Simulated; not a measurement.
# Transmission over the surface Brillouin zone: Pt(111) with the stacking steps - - -

Electrons pass Pt(111) with the stacking steps - - - along the stacking direction (PBE). Each point is one wave vector in the plane, which is kept on the way through; one spin is counted, at the Fermi level. The mesh has 18 × 18 points. The atoms stand where they were built, without relaxation. Spin–orbit coupling is left out.

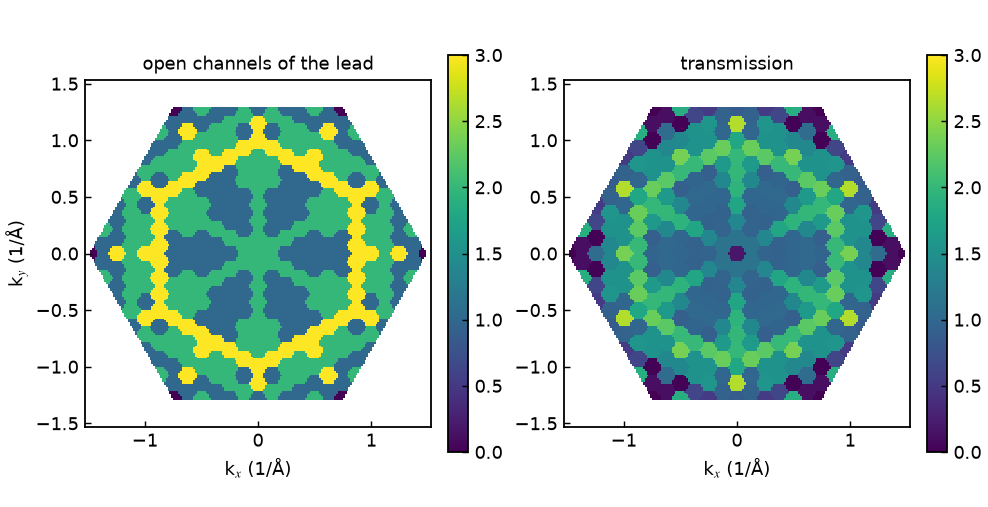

Averaged over the zone the lead offers 1.79 channels a cell and 1.3 pass, 73 %.

Unless a measurement is named, the values are calculated.

Run time: 54 s on 4 threads of AMD EPYC 9R14 (Zen 4), shared host (SCF and transmission, PBE, Pt, 15 atoms, k-mesh 10×10×1, cutoff 420 eV).
